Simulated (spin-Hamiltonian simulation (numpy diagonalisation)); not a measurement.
# Angular dependence of the EPR lines of Cd⁺

Each point is a computed resonance of Cd⁺ (an ion with a single 5s electron) at 94 GHz for one direction of the field in the zx plane. Spin S = 1/2; g = 2.0010, 1.9992 and 1.9983 along x, y and z. Nuclei are left out.

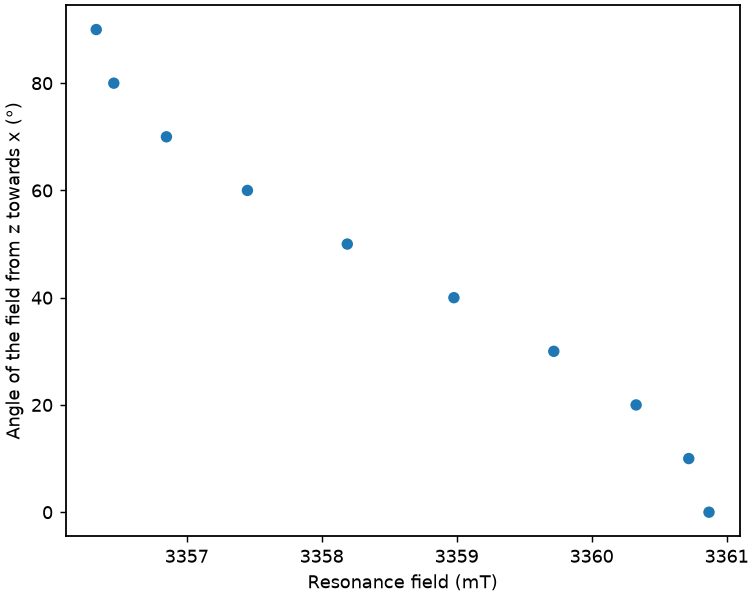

A spin 1/2 has one line at each angle. It sits at 3360.9 mT with the field along z and at 3356.3 mT along x, which gives g = 1.998 and 2.001 by hν = g μ_B B. In between g follows g² = gz² cos²θ + gx² sin²θ.
